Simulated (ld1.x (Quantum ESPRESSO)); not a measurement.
# Au: generating and testing a TM potential

Aim: build the potential from the settings below, then test how well it stands in for the atom: other configurations, scattering, ghost states and the plane-wave cutoff that it needs.

The numbers are computed with ld1.x (Quantum ESPRESSO) 7.5 (LDA (PW92), scalar-relativistic, spin-unpolarised reference atom).

## (1) Settings

The settings as typed:

| Quantity | Value |
| --- | --- |
| element | gold (Au, Z = 79) |
| type | norm-conserving Troullier–Martins (Kleinman–Bylander form) |
| frozen core | [Kr] 4d10 4f14 |
| valence charge | 19 |
| reference configuration | 5s2 5p6 5d10 6s1 6p0 |
| partial waves | 5p (bound): rc 1.45 bohr; 5d (bound): rc 1.75 bohr; 5s (bound): rc 1.05 bohr |
| occupied shells without a wave | 6s |
| local potential | the s channel |
| core correction | not asked for |

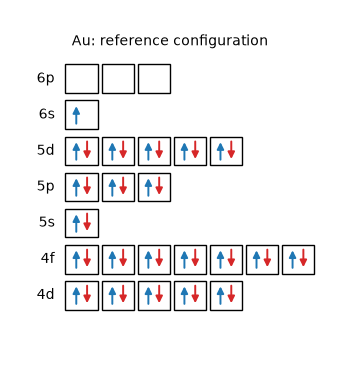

The outer shells as boxes. The arrows follow Hund's rule for the drawing; the calculation itself is spin-unpolarised.

The nodes and maxima of the atom's own shells, from an earlier all-electron run, set the scale for the radii.

All-electron outer shells of the reference configuration (LDA (PW92), scalar-relativistic, ld1.x):

| shell | level (eV) | outermost node (bohr) | outermost maximum (bohr) |
| --- | --- | --- | --- |
| 4d | -325.87 | 0.20 | 0.41 |
| 5s | -108.78 | 0.48 | 0.84 |
| 4f | -81.58 | – | 0.37 |
| 5p | -60.06 | 0.52 | 0.96 |
| 5d | -7.12 | 0.56 | 1.21 |
| 6s | -6.08 | 1.11 | 2.32 |
| 6p | -0.88 | 1.32 | 3.51 |

## (2) Generating the potential

The input, Au.in:

```
 &input
   title='Au', zed=79., rel=1, dft='PW', iswitch=3,
   config='[Xe] 4f14 5d10 6s1 6p0',
   nld=3, rlderiv=1.90, eminld=-10.0, emaxld=5.0, deld=0.04
 /
 &inputp
   pseudotype=2, tm=.true., lloc=0,
   nlcc=.false.,
   file_pseudopw='Au.UPF', file_wfcaegen='ae.wfc', file_wfcncgen='nc.wfc', file_beta='beta', file_chi='chi'
 /
3
5P  2  1   6.00   0.00  1.45  1.45  0.0
5D  3  2  10.00   0.00  1.75  1.75  0.0
5S  1  0   2.00   0.00  1.05  1.05  0.0
 &test
   configts(1)='5s2 5p6 5d10 6s1 6p0'
 /
```

Launch:

```console
$ ld1.x < Au.in > Au.out
```

The output, Au.out (without the banner and most projector matrices):

```text
     Program LD1 v.7.5
     --------------------------- All-electron run ----------------------------

     Au
     scalar relativistic calculation

     atomic number is 79.00
     dft =PW   lsd =0 sic =0 latt =0  beta=0.20 tr2=1.0E-14
     Exchange-correlation= PW
                           (   1   4   0   0   0   0   0)
     mesh =1279 r(mesh) = 100.03820 a.u. xmin = -7.00 dx = 0.01250
     1 Ry =  13.60569312 eV, c = 137.03599908

     n l     nl                  e(Ry)          e(Ha)          e(eV)
     1 0     1S 1( 2.00)     -5933.0776     -2966.5388    -80723.6326
     2 0     2S 1( 2.00)     -1046.9154      -523.4577    -14244.0102
     2 1     2P 1( 6.00)      -905.3116      -452.6558    -12317.3925
     3 0     3S 1( 2.00)      -247.0738      -123.5369     -3361.6107
     3 1     3P 1( 6.00)      -206.0129      -103.0064     -2802.9481
     4 0     4S 1( 2.00)       -53.5786       -26.7893      -728.9746
     4 1     4P 1( 6.00)       -40.1122       -20.0561      -545.7540
     3 2     3D 1(10.00)      -162.1069       -81.0534     -2205.5763
     5 0     5S 1( 2.00)        -7.9950        -3.9975      -108.7775
     5 1     5P 1( 6.00)        -4.4144        -2.2072       -60.0606
     4 2     4D 1(10.00)       -23.9508       -11.9754      -325.8666
     4 3     4F 1(14.00)        -5.9962        -2.9981       -81.5821
     5 2     5D 1(10.00)        -0.5230        -0.2615        -7.1158
     6 0     6S 1( 1.00)        -0.4471        -0.2235        -6.0828
     6 1     6P 1( 0.00)        -0.0648        -0.0324        -0.8820

     final scf error:  8.4E-15 reached in  42 iterations

     Etot =  -38002.725966 Ry,  -19001.362983 Ha, -517053.427329 eV

     Ekin =   42520.844689 Ry,   21260.422345 Ha,  578525.564175 eV
     Encl =  -94590.573415 Ry,  -47295.286707 Ha,-1286970.314209 eV
     Eh   =   14770.611465 Ry,    7385.305732 Ha,  200964.406832 eV
     Exc  =    -703.608706 Ry,    -351.804353 Ha,   -9573.084126 eV

     normalization and overlap integrals

     s(1S/1S) =  1.000000  <r> =   0.0169  <r2> =    0.0004  r(max) =   0.0104
     s(2S/2S) =  1.000000  <r> =   0.0712  <r2> =    0.0060  r(max) =   0.0604
     s(2P/2P) =  1.000000  <r> =   0.0643  <r2> =    0.0050  r(max) =   0.0501
     s(3S/3S) =  1.000000  <r> =   0.1840  <r2> =    0.0387  r(max) =   0.1704
     s(3P/3P) =  1.000000  <r> =   0.1852  <r2> =    0.0398  r(max) =   0.1683
     s(4S/4S) =  1.000000  <r> =   0.4073  <r2> =    0.1872  r(max) =   0.3841
     s(4P/4P) =  1.000000  <r> =   0.4339  <r2> =    0.2140  r(max) =   0.4038
     s(3D/3D) =  1.000000  <r> =   0.1677  <r2> =    0.0329  r(max) =   0.1378
     s(5S/5S) =  1.000000  <r> =   0.9258  <r2> =    0.9621  r(max) =   0.8441
     s(5P/5P) =  1.000000  <r> =   1.0720  <r2> =    1.3018  r(max) =   0.9565
     s(4D/4D) =  1.000000  <r> =   0.4586  <r2> =    0.2431  r(max) =   0.4088
     s(4F/4F) =  1.000000  <r> =   0.4987  <r2> =    0.3016  r(max) =   0.3746
     s(5D/5D) =  1.000000  <r> =   1.6213  <r2> =    3.1909  r(max) =   1.2129
     s(6S/6S) =  1.000000  <r> =   2.8370  <r2> =    9.2741  r(max) =   2.3234
     s(6P/6P) =  1.000000  <r> =   4.7729  <r2> =   27.6395  r(max) =   3.5098

     ------------------------ End of All-electron run ------------------------

     --------------------- Generating NC pseudopotential ---------------------

      Generating local pot.: lloc=0, matching radius rcloc =   1.0500

      Wfc   5P  rcut= 1.463  Using Troullier-Martins method

      Wfc   5D  rcut= 1.743  Using Troullier-Martins method

     ------------------- End of pseudopotential generation -------------------

     [... the all-electron block is printed once more ...]


     Computing logarithmic derivative in   1.89046
     Computing logarithmic derivative in   1.89046
     Computing the partial wave expansion
       no projector for channel:   0
     R is outside the sphere for l=    1 j= 0.00
     R is outside the sphere for l=    2 j= 0.00

     ---------------------- Testing the pseudopotential ----------------------

     Au
     scalar relativistic calculation

     atomic number is 79.00   valence charge is 19.00
     dft =PW   lsd =0 sic =0 latt =0  beta=0.20 tr2=1.0E-14
     mesh =1279 r(mesh) = 100.03820 xmin = -7.00 dx = 0.01250

     n l     nl             e AE (Ry)        e PS (Ry)    De AE-PS (Ry)
     1 0     5S   1( 2.00)       -7.99500       -7.99512        0.00013
     2 1     5P   1( 6.00)       -4.41437       -4.41439        0.00001
     3 2     5D   1(10.00)       -0.52300       -0.52301        0.00000
     2 0     6S   1( 1.00)       -0.44708       -0.46053        0.01345  !
     3 1     6P   1( 0.00)       -0.06483       -0.06689        0.00206

     eps = 6.3E-15  iter = 22

     Etot =  -38002.725966 Ry,  -19001.362983 Ha, -517053.427329 eV
     Etotps =  -273.321469 Ry,    -136.660734 Ha,   -3718.728028 eV

     Ekin =      86.631400 Ry,      43.315700 Ha,    1178.680246 eV
     Encl =    -574.713881 Ry,    -287.356941 Ha,   -7819.380699 eV
     Ehrt =     232.989194 Ry,     116.494597 Ha,    3169.979481 eV
     Ecxc =     -25.035103 Ry,     -12.517552 Ha,    -340.619929 eV
     Epseu=       6.806921 Ry,       3.403460 Ha,      92.612873 eV

     ---------------------- End of pseudopotential test ----------------------
```

It took 2.3 s on 1 thread of Neoverse-V2, shared host. (Generation and the later configuration tests together.)

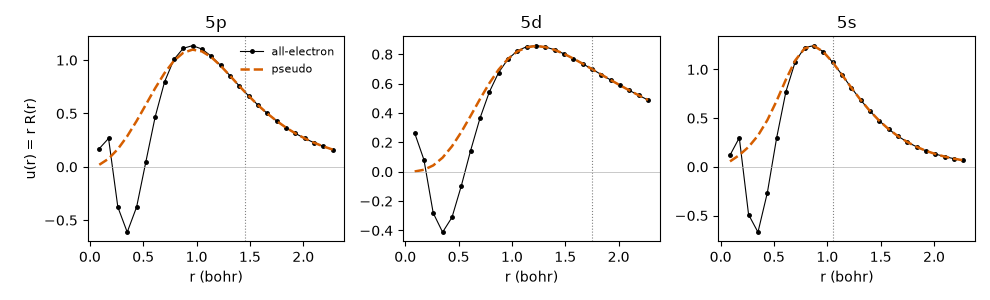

Bound waves of the atom and their pseudo partners (5p, 5d, 5s), with the matching radii dotted. The curves join 26 sampled radii, too few to resolve the innermost nodes.

(Continued in part 2 of 2.)
